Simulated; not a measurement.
# Scatterers in a linear Co chain, part 6 of 7

Wanted: T(E), conductance and thermopower of the chain with each of a few defects.

DFT RPBE, plane waves, PAW; relaxation of a chain's period (the session's first sound run).

So far, conductance of the junction (G₀): step 4 (transmission between the leads, 14 atoms) 2.44; step 7 (15 atoms, defect H set into the chain) 0.619.

## Step 9: Relaxation of the scattering region, 14 atoms

This step: DFT RPBE, plane waves, PAW; relaxation of a junction in a chain, ends held.

System of this step: linear Co chain, two Co replaced by In, 2 periods apart. The cell holds 14 atoms: 12 Co and 2 In. Cell: a = 7.500 Å, b = 7.500 Å, c = 32.241 Å, α = 90.0°, β = 90.0°, γ = 90.0°. Regions: held atoms, 8 atoms (8 Co); free atoms, 6 atoms (4 Co and 2 In). Vacuum lies along a and b. The structure's axis is c.

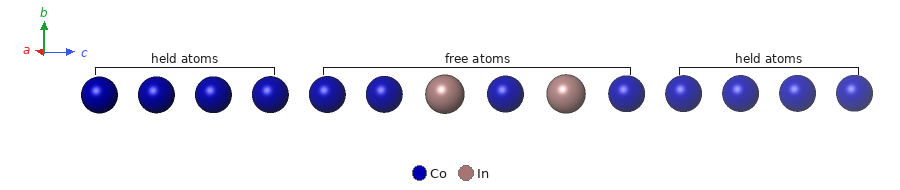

The cell of this step (cobalt blue, indium brown).

6 atoms at the defect are free to relax, while 8 stay where the perfect chain has them, so that the ends still repeat as a lead.

Contents of input.yaml:

```yaml
crystal:
  lattice:
    - [7.5, 0.0, 0.0]
    - [0.0, 7.5, 0.0]
    - [0.0, 0.0, 32.2409639821]
  atoms:
    - { symbol: Co, position: [0.5, 0.5, 0.0], spin: 2.1 }
    - { symbol: Co, position: [0.5, 0.5, 0.070152466], spin: 2.1 }
    - { symbol: Co, position: [0.5, 0.5, 0.140304933], spin: 2.1 }
    - { symbol: Co, position: [0.5, 0.5, 0.210457399], spin: 2.1 }
    - { symbol: Co, position: [0.5, 0.5, 0.280609865], spin: 2.1 }
    - { symbol: Co, position: [0.5, 0.5, 0.350762332], spin: 2.1 }
    - { symbol: In, position: [0.5, 0.5, 0.425381166] }
    - { symbol: Co, position: [0.5, 0.5, 0.5], spin: 2.1 }
    - { symbol: In, position: [0.5, 0.5, 0.574618834] }
    - { symbol: Co, position: [0.5, 0.5, 0.649237668], spin: 2.1 }
    - { symbol: Co, position: [0.5, 0.5, 0.719390135], spin: 2.1 }
    - { symbol: Co, position: [0.5, 0.5, 0.789542601], spin: 2.1 }
    - { symbol: Co, position: [0.5, 0.5, 0.859695067], spin: 2.1 }
    - { symbol: Co, position: [0.5, 0.5, 0.929847534], spin: 2.1 }
magnetization:
  spin_polarized: true
kpoints:
  mp_grid: { grid: [1, 1, 2] }
scf:
  occupations: { method: fermi_dirac, width: 0.05 }
hamiltonian:
  xc: rpbe
relax:
  constraints: [{ sites: [0, 1, 2, 3, 10, 11, 12, 13] }]
  f_tol: 0.03
  max_steps: 40
```

Command:

```
$ dft run input.yaml --threads 4 --pin off --max-ram 8192MiB --backend cpu --events-out ev --progress --plain --runs-dir out
```

Numbers of over 12 decimals in the logs are rounded to 6 here.

Output:

```text
Warning: crystal.symmetry: narrowed to the stabiliser of the relax constraints — unitary ops 16 → 8; lowered at sites 4, 10 (the operations that carried what is held of a site onto what its image site leaves free; the constrained walk keeps no symmetry that its constraints do not admit)
[...]
Crystal: 14 atoms, lattice volume = 1813.554 Å³
Basis set: ecut = 420 eV, 35539 PW (Γ), exchange–correlation on 108×108×432 points (8 copies of the dense FFT grid, shifted against one another)
Bands: 154, of which v1, the nominal top of the filled ones, is band 115 counted from 1 (114 counted from 0)
Symmetry: 8 space group operations
k-points: 2
[...]
Starting moments: Σ|m| = 25.2 μB on 12 of 14 sites
[...]
SCF iter   1: F=—  HF=-72735.674267 eV  |F-HF|=—  |Δ(HF+E_count)|=         —  Δρ=2.87e-2 (↑2.87e-2 ↓1.32e-2)  dr2=3.74e1  dr2_m=2.18e0  M=26.994 μB ∫|m|=27.285 μB  β_m=0.30  ethr=3.10e-3  ⟨swp⟩=9.0  Hψ=3024  notcnv=0  defer=2
[...]
SCF iter  16: F=-72750.488282 eV  HF=-72750.488296 eV  |F-HF|=1.44e-5  |Δ(HF+E_count)|=   3.38e-6  Δρ=2.49e-5 (↑7.39e-6 ↓2.49e-5)  dr2=1.56e-5  dr2_m=2.25e-6  M=25.242 μB ∫|m|=26.723 μB  ethr=4.54e-9  ⟨swp⟩=2.0  Hψ=2058  notcnv=0
SCF 1 converged in 16 iterations: F = -72750.488282 eV  dr2 = 1.56e-5
[...]
relax step   1: F+E_penalty+E_count = -72750.48828181 eV  Δ(F+E_penalty+E_count) = +0.000e0 eV  max|allowed force component| = 1.482e0 eV/Å  Δτ_max = 0.0000 Å  (16 SCF iters, dr2 threshold 2.25e-5 eV, accepted)
[...]
SCF iter   9: F=-72750.710719 eV  HF=-72750.710804 eV  |F-HF|=8.54e-5  |Δ(HF+E_count)|=   9.74e-6  Δρ=5.71e-5 (↑1.09e-5 ↓5.71e-5)  dr2=9.52e-5  dr2_m=1.18e-5  M=25.352 μB ∫|m|=26.768 μB  ethr=8.19e-9  ⟨swp⟩=1.5  Hψ=1850  notcnv=0
SCF 2 converged in 9 iterations: F = -72750.710719 eV  dr2 = 9.52e-5
[...]
relax step   2: F+E_penalty+E_count = -72750.71071858 eV  Δ(F+E_penalty+E_count) = -2.224e-1 eV  max|allowed force component| = 8.469e-1 eV/Å  Δτ_max = 0.1317 Å  (9 SCF iters, dr2 threshold 1.00e-4 eV, accepted)
SCF iter   1: F=—  HF=-72750.681278 eV  |F-HF|=—  |Δ(HF+E_count)|=         —  Δρ=4.12e-3 (↑2.45e-3 ↓4.12e-3)  dr2=3.02e-1  dr2_m=1.43e-1  M=25.447 μB ∫|m|=26.753 μB  β_m=0.30  ethr=8.85e-4  ⟨swp⟩=5.5  Hψ=1645  notcnv=0  defer=45
[...]
SCF iter  12: F=-72750.786230 eV  HF=-72750.786232 eV  |F-HF|=1.73e-6  |Δ(HF+E_count)|=   1.07e-7  Δρ=8.02e-6 (↑2.52e-6 ↓8.02e-6)  dr2=1.41e-6  dr2_m=2.05e-7  M=25.477 μB ∫|m|=26.819 μB  ethr=7.80e-9  ⟨swp⟩=3.0  Hψ=1162  notcnv=0
SCF 3 converged in 12 iterations: F = -72750.786230 eV  dr2 = 1.41e-6
[...]
relax step   3: F+E_penalty+E_count = -72750.78623025 eV  Δ(F+E_penalty+E_count) = -7.551e-2 eV  max|allowed force component| = 1.001e-1 eV/Å  Δτ_max = 0.1211 Å  (12 SCF iters, dr2 threshold 4.48e-5 eV, accepted)
SCF iter   1: F=—  HF=-72750.787136 eV  |F-HF|=—  |Δ(HF+E_count)|=         —  Δρ=3.72e-4 (↑2.24e-4 ↓3.72e-4)  dr2=2.12e-3  dr2_m=1.15e-3  M=25.464 μB ∫|m|=26.818 μB  β_m=0.65  ethr=1.25e-5  ⟨swp⟩=3.8  Hψ=1322  notcnv=0  defer=58
[...]
SCF iter  11: F=-72750.786984 eV  HF=-72750.786984 eV  |F-HF|=5.25e-8  |Δ(HF+E_count)|=   2.87e-9  Δρ=1.54e-6 (↑4.06e-7 ↓1.54e-6)  dr2=5.72e-8  dr2_m=7.58e-9  M=25.464 μB ∫|m|=26.812 μB  ethr=9.85e-12  ⟨swp⟩=2.0  Hψ=1709  notcnv=0
SCF 4 converged in 11 iterations: F = -72750.786984 eV  dr2 = 5.72e-8
relax step   4: F+E_penalty+E_count = -72750.78698432 eV  Δ(F+E_penalty+E_count) = -7.541e-4 eV  max|allowed force component| = 1.096e-2 eV/Å  Δτ_max = 0.0118 Å  (11 SCF iters, accepted)
an SCF from ferrimagnetic starting moments (2.14, 2.15, 2.13, 2.10, 2.10, 2.10, 0.00, -2.10, 0.00, 2.10, 2.12, 2.11, 2.14, 2.14 Bohr magnetons, atom by atom) was not made, so that it is not known whether that order lies lower: the deck asks for what bars it, or types moments that do (magnetization.spin_polarized, in the input reference, names some of the keys), or the run goes by scf.lower_state_search: light, the default, which as a rule tries one only behind a close that has lost an order of both signs, or on which an open d or half-filled 4f shell of a PAW file has lost a moment that was set nearer to Hund's than to what is left; [rest of the remark cut]
SCF converged after 11 iterations
Magnetization: 25.4637 μB (127.7318 up, 102.2682 down)
Absolute magnetization: 26.8232 μB (∫|ρ↑−ρ↓|, with the PAW one-centre terms)
[...]
Per-site moments (μB) at R_I (Å): [(2.089924, 0.932986), (2.101654, 0.932986), (2.080205, 0.932986), (2.021100, 0.886845), (2.031271, 0.877669), (1.808657, 0.877669), (-0.031161, 1.029412), (1.689414, 1.028477), (-0.032438, 1.028477), (1.831412, 0.872031), (2.038307, 0.872031), (2.064071, 0.932986), (2.091888, 0.932986), (2.093150, 0.932986)]
Free energy (F): -72750.786984 eV
[...]
Internal energy: -72750.633907 eV  (E = F + TS)
E sigma→0 (E₀):  -72750.710446 eV
Entropy (-TS):   -0.153077 eV (-10.934 meV/atom)
Fermi energy:    -1.848394 eV
[...]
--- Forces (eV/Å), atoms counted from 1 ---
  atom   1  Co    -0.00000000     0.00000000     0.04213381
  atom   2  Co     0.00000000     0.00000000    -0.02343426
  atom   3  Co     0.00000000     0.00000000    -0.16096547
  atom   4  Co     0.00000000     0.00000000    -0.52656015
  atom   5  Co     0.00000000     0.00000000     0.00441239
  atom   6  Co    -0.00000000     0.00000000    -0.00521600
  atom   7  In     0.00000000     0.00000000    -0.00067307
  atom   8  Co    -0.00000000     0.00000000    -0.00249319
  atom   9  In     0.00000000     0.00000000     0.00854845
  atom  10  Co    -0.00000000     0.00000000     0.01096141
  atom  11  Co     0.00000000     0.00000000     0.55576315
  atom  12  Co     0.00000000     0.00000000     0.13015192
  atom  13  Co    -0.00000000     0.00000000    -0.01915386
  atom  14  Co    -0.00000000     0.00000000    -0.01346455
  max |Σ_I F_I| component: 1.06e-5 eV/Å
--- Relaxed structure (4 steps of the walk, 4 accepted, 0 SCFs on fresh bases) ---
  F+E_penalty+E_count = -72750.78698432 eV   max|allowed force component| = 1.096e-2 eV/Å
  atoms:
    - { symbol: Co, position: [0.5, 0.5, 0.0] }
    - { symbol: Co, position: [0.5, 0.5, 0.070152466] }
    - { symbol: Co, position: [0.5, 0.5, 0.140305] }
    - { symbol: Co, position: [0.5, 0.5, 0.210457] }
    - { symbol: Co, position: [0.5, 0.5, 0.277140] }
    - { symbol: Co, position: [0.5, 0.5, 0.343134] }
    - { symbol: In, position: [0.5, 0.5, 0.420997] }
    - { symbol: Co, position: [0.5, 0.5, 0.498400] }
    - { symbol: In, position: [0.5, 0.5, 0.575733] }
    - { symbol: Co, position: [0.5, 0.5, 0.653821] }
    - { symbol: Co, position: [0.5, 0.5, 0.719390] }
    - { symbol: Co, position: [0.5, 0.5, 0.789543] }
    - { symbol: Co, position: [0.5, 0.5, 0.859695] }
    - { symbol: Co, position: [0.5, 0.5, 0.929848] }
```

Elapsed: 59 s, on 4 threads of INTEL XEON PLATINUM 8581C at 2.30GHz (Emerald Rapids), shared host; peak memory 4.3 GiB; 3.7 min of CPU time.

Relaxation path:

```csv
step,energy less that of the first step (eV),largest force component (eV/Å)
1,0.0000,1.4816
2,-0.2224,0.8469
3,-0.2979,0.1001
4,-0.2987,0.0110
```

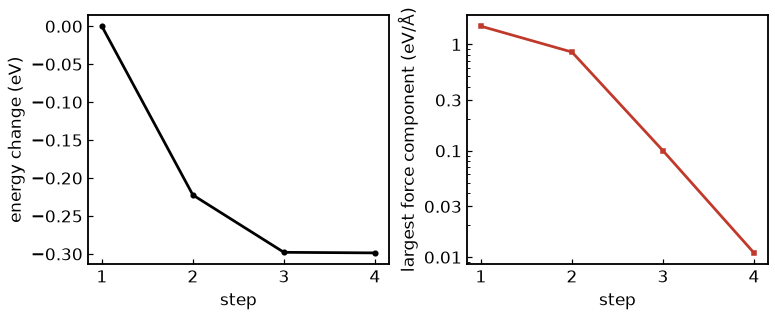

Energy and largest force along the relaxation.

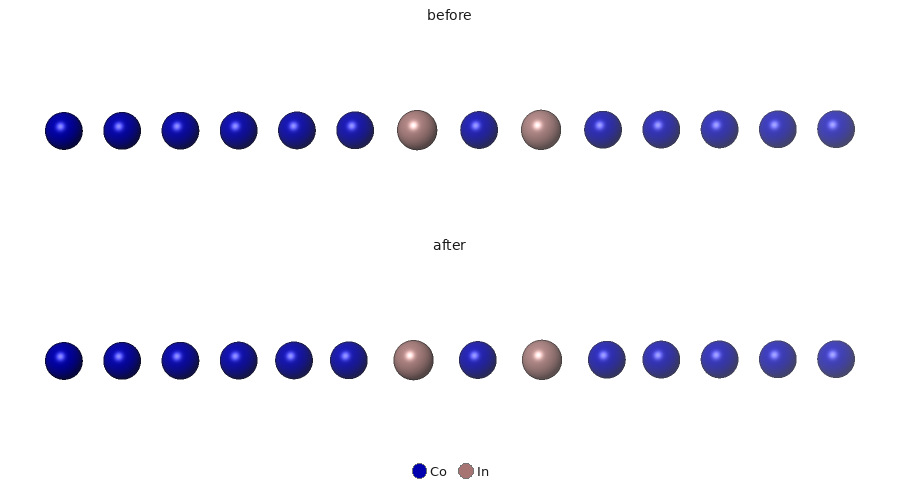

Before and after, at one scale.

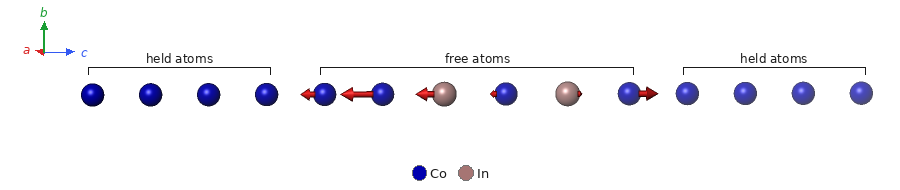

Displacements in the relaxation, exaggerated; the longest in the cell stands for 0.25 Å.

The atoms that moved most (Å):

```
atom     dx     dy      dz  length
 Co6  0.000  0.000  -0.246   0.246
Co10  0.000  0.000   0.148   0.148
 In7  0.000  0.000  -0.141   0.141
 Co5  0.000  0.000  -0.112   0.112
 Co8  0.000  0.000  -0.052   0.052
 In9  0.000  0.000   0.036   0.036
```

Final coordinates:

```cif
data_structure
_symmetry_space_group_name_H-M 'P 1'
_symmetry_Int_Tables_number 1
_cell_length_a 7.5000
_cell_length_b 7.5000
_cell_length_c 32.2410
_cell_angle_alpha 90.000
_cell_angle_beta 90.000
_cell_angle_gamma 90.000
_cell_volume 1813.55
loop_
_atom_site_label
_atom_site_type_symbol
_atom_site_fract_x
_atom_site_fract_y
_atom_site_fract_z
_atom_site_occupancy
Co1 Co 0.50000 0.50000 0.00000 1
Co2 Co 0.50000 0.50000 0.07015 1
Co3 Co 0.50000 0.50000 0.14030 1
Co4 Co 0.50000 0.50000 0.21046 1
Co5 Co 0.50000 0.50000 0.27714 1
Co6 Co 0.50000 0.50000 0.34313 1
In7 In 0.50000 0.50000 0.42100 1
Co8 Co 0.50000 0.50000 0.49840 1
In9 In 0.50000 0.50000 0.57573 1
Co10 Co 0.50000 0.50000 0.65382 1
Co11 Co 0.50000 0.50000 0.71939 1
Co12 Co 0.50000 0.50000 0.78954 1
Co13 Co 0.50000 0.50000 0.85970 1
Co14 Co 0.50000 0.50000 0.92985 1
```

Numbers from this step:

| Property | Result |
| --- | --- |
| energy at zero smearing | -72750.7104 eV |
| total moment | 25.46 μB |
| absolute moment | 26.82 μB |

Site moment by atom:

```csv
atom,site moment (μB)
Co1,2.09
Co2,2.10
Co3,2.08
Co4,2.02
Co5,2.03
Co6,1.81
In7,-0.03
Co8,1.69
In9,-0.03
Co10,1.83
Co11,2.04
Co12,2.06
Co13,2.09
Co14,2.09
```

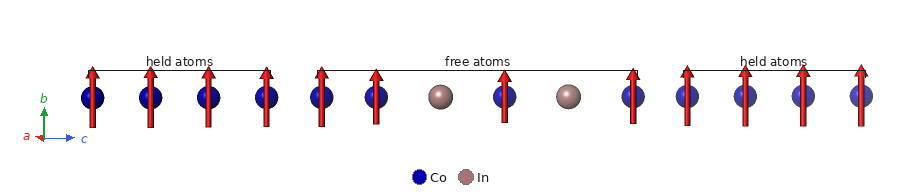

Site moment as arrows, the longest 2.10 μB. Up and down stand for the sign. Arrows give size and sign along the axis of quantisation, drawn up and down the page.

The largest force component on a free atom ends at 0.011 eV/Å, under the limit of 0.03. The first In ends nearest to Co at 2.50 Å and Co at 2.51 Å.

## Step 10: The open system, 14 atoms

This step: DFT RPBE, plane waves, PAW; transmission of a junction in a chain.

The transmission is computed for this geometry in the same way.

Contents of input.yaml:

```yaml
crystal:
  lattice:
    - [7.5, 0.0, 0.0]
    - [0.0, 7.5, 0.0]
    - [0.0, 0.0, 32.2409639821]
  atoms:
    - { symbol: Co, position: [0.5, 0.5, 0.0], spin: 2.1 }
    - { symbol: Co, position: [0.5, 0.5, 0.070152466], spin: 2.1 }
    - { symbol: Co, position: [0.5, 0.5, 0.140304933], spin: 2.1 }
    - { symbol: Co, position: [0.5, 0.5, 0.210457399], spin: 2.1 }
    - { symbol: Co, position: [0.5, 0.5, 0.2771404863], spin: 2.03 }
    - { symbol: Co, position: [0.5, 0.5, 0.3431336075], spin: 1.81 }
    - { symbol: In, position: [0.5, 0.5, 0.4209970958] }
    - { symbol: Co, position: [0.5, 0.5, 0.4983999689], spin: 1.69 }
    - { symbol: In, position: [0.5, 0.5, 0.5757326017] }
    - { symbol: Co, position: [0.5, 0.5, 0.6538209209], spin: 1.83 }
    - { symbol: Co, position: [0.5, 0.5, 0.719390135], spin: 2.1 }
    - { symbol: Co, position: [0.5, 0.5, 0.789542601], spin: 2.1 }
    - { symbol: Co, position: [0.5, 0.5, 0.859695067], spin: 2.1 }
    - { symbol: Co, position: [0.5, 0.5, 0.929847534], spin: 2.1 }
magnetization:
  spin_polarized: true
kpoints:
  mp_grid: { grid: [1, 1, 4] }
scf:
  occupations: { method: fermi_dirac, width: 0.05 }
hamiltonian:
  xc: rpbe
output:
  transmission:
    e_range: [-2, 2]
    de: 0.035
    kmesh: [1, 1]
    reduced_basis: true
    leads: [[13, 0]]
  dos: { projected: true, e_range: [-4, 3] }
  write_potential: true
  write_density: true
  volumetric_format: npy
```

Output:

```text
[...]
Crystal: 14 atoms, lattice volume = 1813.554 Å³
Basis set: ecut = 420 eV, 35539 PW (Γ)
Bands: 153, of which v1, the nominal top of the filled ones, is band 115 counted from 1 (114 counted from 0)
Symmetry: 8 space group operations
[...]
k-points: 3 of 4 (time reversal used)
[...]
Starting moments: Σ|m| = 24.16 μB on 12 of 14 sites
[...]
SCF iter   1: F=—  HF=-72736.273900 eV  |F-HF|=—  |Δ(HF+E_count)|=         —  Δρ=3.21e-2 (↑3.21e-2 ↓1.11e-2)  dr2=3.75e1  dr2_m=3.64e0  M=26.904 μB ∫|m|=27.233 μB  β_m=0.30  ethr=3.10e-3  ⟨swp⟩=9.0  Hψ=4382  notcnv=0  defer=9
[...]
SCF iter  21: F=-72750.794308 eV  HF=-72750.794308 eV  |F-HF|=1.68e-8  |Δ(HF+E_count)|=   4.31e-9  Δρ=8.07e-7 (↑4.06e-7 ↓8.07e-7)  dr2=1.69e-8  dr2_m=1.53e-9  M=25.705 μB ∫|m|=26.959 μB  ethr=8.21e-12  ⟨swp⟩=13.2  Hψ=4823  notcnv=0
SCF 1 converged in 21 iterations: F = -72750.794308 eV  dr2 = 1.69e-8
[...]
transmission: 80 of 480 steps passed
transmission: 120 of 480 steps passed
[...]
transmission: 480 of 480 steps passed
Symmetry: 4 space group operations
[...]
SCF iter   4: F=—  HF=-72750.792764 eV  |F-HF|=—  |Δ(HF+E_count)|=   3.46e-4  Δρ=1.47e-4 (↑3.30e-5 ↓1.47e-4)  dr2=8.07e-4  dr2_m=6.63e-5  M=25.703 μB ∫|m|=26.961 μB  ethr=4.35e-7  ⟨swp⟩=1.0  Hψ=2570  notcnv=0
[...]
SCF converged after 21 iterations
Magnetization: 25.7048 μB (127.8524 up, 102.1476 down)
Absolute magnetization: 26.9701 μB (∫|ρ↑−ρ↓|, with the PAW one-centre terms)
[...]
Per-site moments (μB) at R_I (Å): [(2.093817, 0.932986), (2.109768, 0.932986), (2.086508, 0.932986), (2.027149, 0.886845), (2.038671, 0.877669), (1.815634, 0.877669), (-0.030261, 1.029412), (1.707075, 1.028477), (-0.031392, 1.028477), (1.839029, 0.872031), (2.047215, 0.872031), (2.070407, 0.932986), (2.098709, 0.932986), (2.100837, 0.932986)]
Free energy (F): -72750.794308 eV
[...]
Internal energy: -72750.652312 eV  (E = F + TS)
E sigma→0 (E₀):  -72750.723310 eV
Entropy (-TS):   -0.141996 eV (-10.143 meV/atom)
Fermi energy:    -1.854168 eV
[...]
--- Band table (eV; the first three rows and the last of 6) ---
  k-point 0 ↑: bands = [... 111 lower, -3.5341, -3.5280, -3.5195, -3.4673, -3.3191, -3.3191, -3.3153, -3.3146, ... 34 higher]
  k-point 1 ↑: bands = [... 111 lower, -3.5280, -3.5195, -3.4673, -3.4588, -3.3282, -3.3282, -3.3153, -3.3146, ... 34 higher]
  k-point 2 ↑: bands = [... 111 lower, -3.5280, -3.5195, -3.4673, -3.3494, -3.3376, -3.3376, -3.3160, -3.3146, ... 34 higher]
  k-point 2 ↓: bands = [... 111 lower, -1.2271, -1.1852, -1.1660, -1.1660, -1.1498, -1.1415, -1.1258, -1.1168, ... 34 higher]
--- Transmission ---
  basis      : 497 plane waves across, 40 finite elements along
  points     : 1, standing for a mesh of 1 x 1
[...]
filled         : 17.0 meV over the level at which it is neutral
    channels       : 1.000000e0 up, 4.000000e0 down
[...]
junction   : crystal 0 to crystal 0, -0.44 to 29.54 Å
    transmission   : 8.490814e-1 up, 9.703396e-1 down
[...]
conductance    : 1.2561e14 S/m² at 300 K (1.2566e14 on every other energy)
[...]
resistance     : 2.1286e-3 Ω µm² beyond half of each lead's own
```

Run time: 4.1 min. Hardware: 4 threads; peak memory 5.5 GiB.

This step gave:

| Item | Value |
| --- | --- |
| energy at zero smearing | -72750.7233 eV |
| total moment | 25.70 μB |
| absolute moment | 26.97 μB |
| transmission at the energy nearest the Fermi level, spin up | 0.8491 |
| transmission at the energy nearest the Fermi level, spin down | 0.9703 |
| step of the lead's Hamiltonian | 29.8 meV |
| conductance of the junction | 0.9119 G₀ |

The transmission by energy, zero at the Fermi level:

```csv
energy (eV),spin up,spin down
-2.0000,0.738,0.881
-1.8250,1.64,0.984
-1.7550,0.860,0.995
-1.5100,0.940,0.984
-1.2650,1.01,0.970
-0.9850,0.997,0.829
-0.8450,0.999,2.83
-0.7400,0.999,1.31
-0.4950,0.990,1.15
-0.2500,0.941,1.06
-0.0050,0.849,0.970
0.2400,0.747,1.42
0.4850,0.661,2.07
0.7650,0.583,2.19
1.0100,0.526,2.01
1.0800,0.511,2.31
1.2550,0.474,0.328
1.5000,0.426,0.270
1.7450,0.385,0.233
```

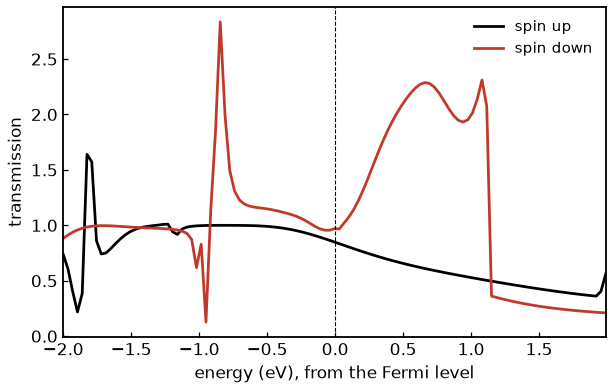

Transmission against energy.

Table of open channels of the lead by energy, zero at the Fermi level:

```csv
energy (eV),spin up,spin down
-2.000,5,1
-1.790,5,1
-1.615,5,1
-1.405,4,3
-1.195,4,3
-0.985,1,3
-0.810,1,5
-0.600,1,5
-0.390,1,5
-0.215,1,4
-0.005,1,4
0.205,1,4
0.415,1,5
0.590,1,5
0.800,1,5
1.010,1,5
1.185,1,1
1.395,1,1
1.605,1,1
1.815,1,1
```

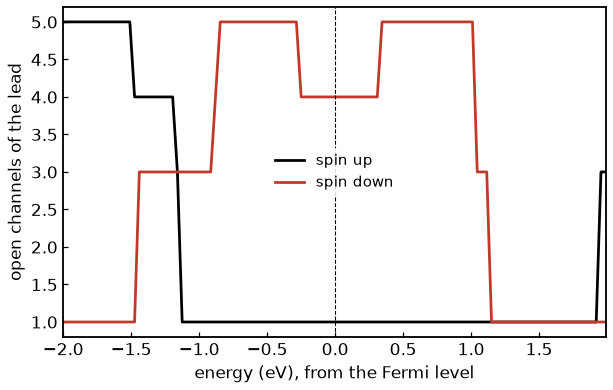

Open channels of the lead against energy.

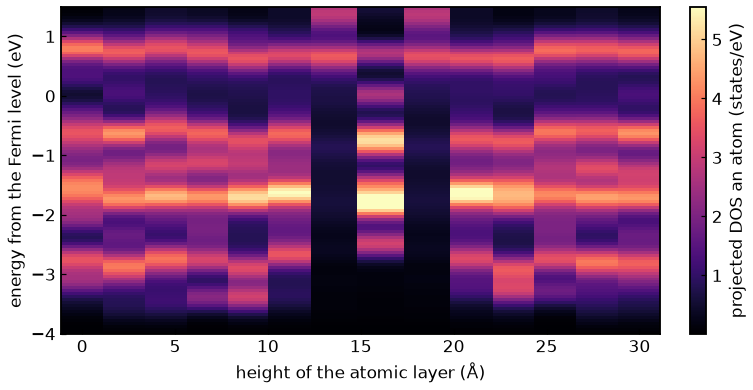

Projected DOS an atom over height of the atomic layer and energy from the Fermi level. Layers: Co Co Co Co Co Co In Co In Co Co Co Co Co (hydrogen named only where alone); broadened by a Gaussian of 0.15 eV, since few k-points sample the long cell.

The conductance is 0.912 G₀, with 1 spin-up and 4 spin-down channels open in the lead. The lead's Hamiltonian steps by 29.8 meV, which the program calls too much for a lead.

(Part 6 of 7 ends here.)

[Logs are printed without paths, hosts, clocks, repeated set-up lines and the standing remarks that a program may print on its own settings, such as how far it seeks lower states.]

[Hosts, paths, dates, database ids (printed as entryN), source tags and the programs' standing remarks are cut or masked in the printed files.]
